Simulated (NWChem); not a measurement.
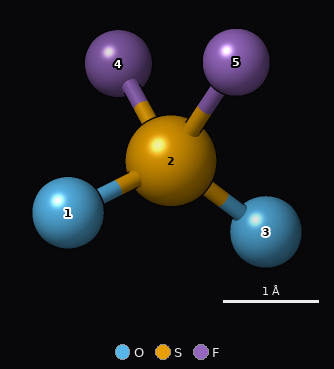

*The input geometry (ball-and-stick view, seen at a tilt; atoms are numbered from 1 in the order of the input).*

**Energy and gradient calculation of SO₂F₂**

The run: energy and gradient calculation of SO₂F₂, SMILES O=S(=O)(F)F. Method and program: B3LYP/6-311+G**, RKS (NWChem 7.3.0).

The geometry comes from this level: PBE0-D4/def2-TZVP.

**The input**
```
start calc
title "F2O2S"
memory 2200 mb

geometry units angstrom noautosym nocenter noautoz
   O     -0.388200    -0.151100     1.421700
   S      0.070900    -0.096900     0.095900
   O      1.129600    -0.862200    -0.418700
   F     -1.140900    -0.267600    -0.837400
   F      0.328600     1.377800    -0.261400
end

basis spherical bse
   * library 6-311+G**
end

basis "cd basis" spherical
   * library "ahlrichs coulomb fitting"
end

dft
   xc b3lyp
   mult 1
   grid fine
   convergence energy 1e-08
   maxiter 100
   mulliken
   print low
end

task dft gradient
```

Machine: 1 thread of Intel Xeon (Granite Rapids), 128 GiB of memory available, shared host.

Run as:
```bash
nwchem calc.nw > calc.out
```

**Output**
```
Northwest Computational Chemistry Package (NWChem) 7.3.0
             --------------------------------------------------------

           Job information
           ---------------

    nwchem branch   = 7.3.0
    use scalapack   = T
    input           = calc.nw
    prefix          = calc.
    data base       = ./calc.db
    status          = startup
    nproc           =        1

           Memory information
           ------------------

    heap     =     72089600 doubles =      550.0 Mbytes
    stack    =     72089597 doubles =      550.0 Mbytes
    global   =    144179200 doubles =     1100.0 Mbytes (distinct from heap & stack)
    total    =    288358397 doubles =     2200.0 Mbytes
    verify   = yes
    hardfail = no

           Directory information
           ---------------------

  0 permanent = .
  0 scratch   = .

                                NWChem Input Module
                                -------------------

                                       F2O2S
                                       -----

 Scaling coordinates for geometry "geometry" by  1.889725989
 (inverse scale =  0.529177249)

                             Geometry "geometry" -> ""
                             -------------------------

 Output coordinates in angstroms (scale by  1.889725989 to convert to a.u.)

  No.       Tag          Charge          X              Y              Z
 ---- ---------------- ---------- -------------- -------------- --------------
    1 O                    8.0000    -0.38820000    -0.15110000     1.42170000
    2 S                   16.0000     0.07090000    -0.09690000     0.09590000
    3 O                    8.0000     1.12960000    -0.86220000    -0.41870000
    4 F                    9.0000    -1.14090000    -0.26760000    -0.83740000
    5 F                    9.0000     0.32860000     1.37780000    -0.26140000

      Atomic Mass
      -----------

      O                 15.994910
      S                 31.972070
      F                 18.998400

 Effective nuclear repulsion energy (a.u.)     291.8361022892

            Nuclear Dipole moment (a.u.)
            ----------------------------
        X                 Y               Z
 ---------------- ---------------- ----------------
    -0.4631718398     0.6330582062    -0.6251213570

            XYZ format geometry
            -------------------
     5
 geometry
 O                    -0.38820000    -0.15110000     1.42170000
 S                     0.07090000    -0.09690000     0.09590000
 O                     1.12960000    -0.86220000    -0.41870000
 F                    -1.14090000    -0.26760000    -0.83740000
 F                     0.32860000     1.37780000    -0.26140000

 ==============================================================================
                                internuclear distances
 ------------------------------------------------------------------------------
       center one      |      center two      | atomic units |  angstroms
 ------------------------------------------------------------------------------
    2 S                |   1 O                |     2.65334  |     1.40409
    3 O                |   2 S                |     2.65326  |     1.40405
    4 F                |   2 S                |     2.90837  |     1.53904
    5 F                |   2 S                |     2.90847  |     1.53909
 ------------------------------------------------------------------------------
                         number of included internuclear distances:          4
 ==============================================================================

 ==============================================================================
                                 internuclear angles
 ------------------------------------------------------------------------------
        center 1       |       center 2       |       center 3       |  degrees
 ------------------------------------------------------------------------------
    1 O                |   2 S                |   3 O                |   124.86
    1 O                |   2 S                |   4 F                |   108.11
    1 O                |   2 S                |   5 F                |   108.12
    3 O                |   2 S                |   4 F                |   108.12
    3 O                |   2 S                |   5 F                |   108.11
    4 F                |   2 S                |   5 F                |    95.59
 ------------------------------------------------------------------------------
                            number of included internuclear angles:          6
 ==============================================================================

 Summary of "ao basis" -> "" (spherical)
 ------------------------------------------------------------------------------
       Tag                 Description            Shells   Functions and Types
 ---------------- ------------------------------  ------  ---------------------
 *                         6-311+G**                  on all atoms

 Summary of "cd basis" -> "" (spherical)
 ------------------------------------------------------------------------------
       Tag                 Description            Shells   Functions and Types
 ---------------- ------------------------------  ------  ---------------------
 *                  ahlrichs coulomb fitting          on all atoms

                                 NWChem DFT Module
                                 -----------------

                                       F2O2S

                      Basis "ao basis" -> "ao basis" (spherical)
                      -----
  [basis functions not shown]

 Summary of "ao basis" -> "ao basis" (spherical)
 ------------------------------------------------------------------------------
       Tag                 Description            Shells   Functions and Types
 ---------------- ------------------------------  ------  ---------------------
 O                         6-311+G**                10       22   5s4p1d
 S                         6-311+G**                14       30   7s6p1d
 F                         6-311+G**                10       22   5s4p1d

                      Basis "cd basis" -> "cd basis" (spherical)
                      -----
  [basis functions not shown]

 Summary of "cd basis" -> "cd basis" (spherical)
 ------------------------------------------------------------------------------
       Tag                 Description            Shells   Functions and Types
 ---------------- ------------------------------  ------  ---------------------
 O                  ahlrichs coulomb fitting        14       38   7s3p3d1f
 S                  ahlrichs coulomb fitting        12       40   5s3p2d1f1g
 F                  ahlrichs coulomb fitting        15       43   7s3p4d1f

  Caching 1-el integrals
   Time after variat. SCF:      0.8

     ---------------------------------------------
      Total Density - Mulliken Population Analysis
     ---------------------------------------------

    Atom       Charge   Shell Charges
 -----------   ------   -------------------------------------------------------
    1 O    8     8.68   1.08  0.91  1.00  1.05  2.26  0.85  1.62 -0.14  0.02  0.01
    2 S   16    14.02   0.77  1.19  0.93  1.06  0.83  0.14  1.82  4.07  0.70  1.38  0.60  0.02  0.03  0.47
    3 O    8     8.68   1.08  0.91  1.00  1.05  2.26  0.85  1.62 -0.14  0.02  0.01
    4 F    9     9.31   1.08  0.92  1.17  1.09  2.48  0.88  1.79 -0.11  0.02  0.00
    5 F    9     9.31   1.08  0.92  1.17  1.09  2.48  0.88  1.79 -0.11  0.02  0.00
   Time prior to 1st pass:      1.2

           Memory utilization after 1st SCF pass:
           Heap Space remaining (MW):       37.13            37133096
          Stack Space remaining (MW):       70.46            70459620

   convergence    iter        energy       DeltaE   RMS-Dens  Diis-err    time
 ---------------- ----- ----------------- --------- --------- ---------  ------
 d= 0,ls=0.0,diis     1   -748.0987342990 -1.04D+03  3.63D-02  3.47D+00     3.4
 d= 0,ls=0.0,diis     2   -747.7188533043  3.80D-01  2.46D-02  7.80D+00     5.5
 d= 0,ls=0.0,diis     3   -748.3453518720 -6.26D-01  5.38D-03  2.83D-01     7.5
 d= 0,ls=0.0,diis     4   -748.3589959297 -1.36D-02  1.90D-03  1.25D-01     9.6
 d= 0,ls=0.0,diis     5   -748.3685414610 -9.55D-03  2.16D-04  3.83D-03    11.4
  Resetting Diis
 d= 0,ls=0.0,diis     6   -748.3687964525 -2.55D-04  2.93D-05  5.44D-05    13.2
 d= 0,ls=0.0,diis     7   -748.3688001398 -3.69D-06  1.03D-05  3.29D-07    14.8
 d= 0,ls=0.0,diis     8   -748.3688001292  1.06D-08  6.52D-06  3.71D-07    16.5
 d= 0,ls=0.0,diis     9   -748.3688001556 -2.65D-08  1.79D-06  6.46D-08    18.3
 d= 0,ls=0.0,diis    10   -748.3688001605 -4.88D-09  2.97D-07  2.80D-09    20.0

         Total DFT energy =     -748.368800160507
      One electron energy =    -1612.488496279537
           Coulomb energy =      636.299259273477
    Exchange-Corr. energy =      -64.015665443661
 Nuclear repulsion energy =      291.836102289215

 Numeric. integr. density =       49.999999744029

     Total iterative time =     18.8s

     ---------------------------------------------
      Total Density - Mulliken Population Analysis
     ---------------------------------------------

    Atom       Charge   Shell Charges
 -----------   ------   -------------------------------------------------------
    1 O    8     8.20   1.08  0.91  0.96  1.04  2.03  0.88  1.42 -0.14 -0.02  0.02
    2 S   16    15.42   0.77  1.19  0.93  1.06  1.08  0.04  1.86  4.02  1.02  1.75  0.87  0.02  0.02  0.79
    3 O    8     8.20   1.08  0.91  0.96  1.04  2.03  0.88  1.42 -0.14 -0.02  0.02
    4 F    9     9.09   1.08  0.92  1.18  1.10  2.35  0.90  1.69 -0.12 -0.01  0.01
    5 F    9     9.09   1.08  0.92  1.18  1.10  2.35  0.90  1.69 -0.12 -0.01  0.01

     -------------------------------------------
      Total Density - Lowdin Population Analysis
     -------------------------------------------

    Atom       Charge   Shell Charges
 -----------   ------   -------------------------------------------------------
    1 O    8     8.48   1.03  0.95  0.96  0.93  2.04  0.63  1.51  0.13  0.27  0.03
    2 S   16    14.46   0.90  1.09  0.94  1.01  0.60  0.21  2.09  3.61  1.14  1.38  0.38  0.06  0.10  0.94
    3 O    8     8.48   1.03  0.95  0.96  0.93  2.04  0.63  1.51  0.13  0.27  0.03
    4 F    9     9.29   1.03  0.96  1.19  1.01  2.34  0.69  1.61  0.13  0.31  0.01
    5 F    9     9.29   1.03  0.96  1.19  1.01  2.34  0.69  1.61  0.13  0.31  0.01
  int_init: cando_txs set to always be  F
  intd_init: cando_txs set to always be  F

                         DFT ENERGY GRADIENTS

    atom               coordinates                        gradient
                 x          y          z           x          y          z
   1 O      -0.733592  -0.285538   2.686623    0.011647   0.000626  -0.031521
   2 S       0.133982  -0.183114   0.181225   -0.009295   0.012701  -0.012665
   3 O       2.134634  -1.629322  -0.791228   -0.025253   0.017934   0.013207
   4 F      -2.155988  -0.505691  -1.582457    0.029090   0.004111   0.022415
   5 F       0.620964   2.603664  -0.493974   -0.006189  -0.035372   0.008563

 Task  times  cpu:       27.2s     wall:       27.2s
 Total times  cpu:       27.3s     wall:       27.3s
```

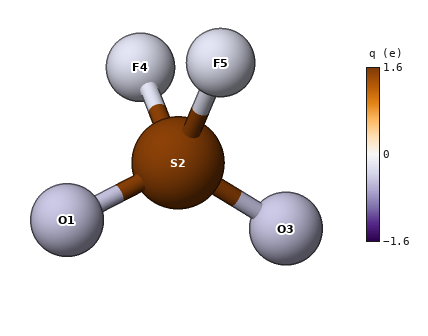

*Löwdin charges, as the colour of each atom (ball-and-stick view, seen at a tilt; atoms are numbered from 1 in the order of the input).*

By element: O −0.48, S +1.54 and F −0.29 e.

**Results in brief**

| quantity | value |
| --- | --- |
| outcome | converged |
| total energy | −748.368800 hartree |
| largest force | 1.900 eV/Å |
| wall time | 28 s |
| peak memory | 0.13 GiB |
